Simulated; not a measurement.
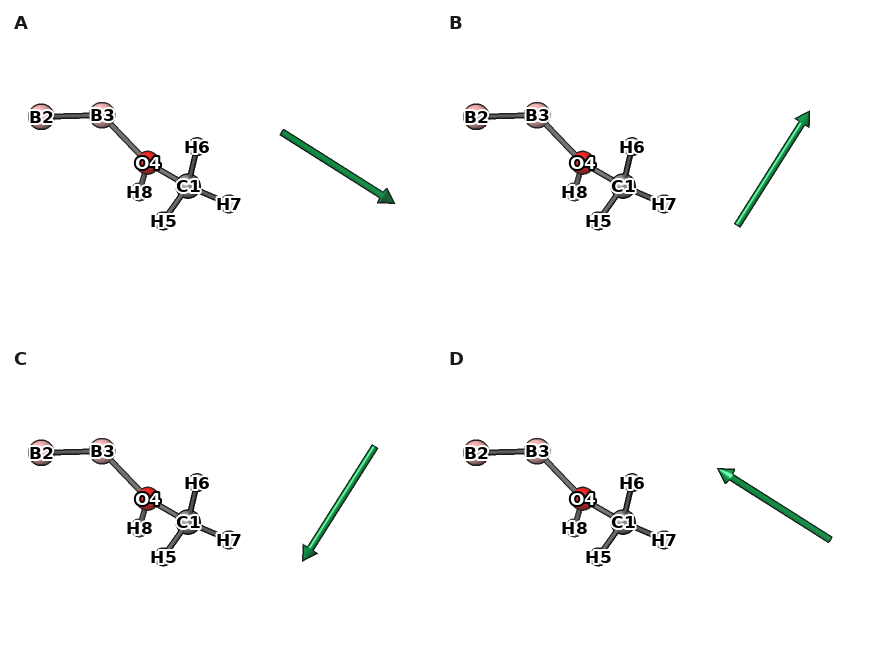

The same molecule four times, each with an arrow. The computed structure is the end point of a PBE0-D4/def2-TZVP optimisation. No frequency run is at hand to confirm it as a minimum. Method: RKS PBE0-D4/def2-TZVP.

Question: Which arrow points along the dipole moment, from the negative to the positive end?

Answer: A. The dipole moment is 7.55 D; it points from the side of B2 to the side of H7 (the outermost atoms at the two ends).

Cost: the PBE0-D4/def2-TZVP run behind this (8 atoms in its input) took 18 s (wall time) on 2 threads of Intel Xeon at 2.6 GHz. The host was shared, and the program was a development build.
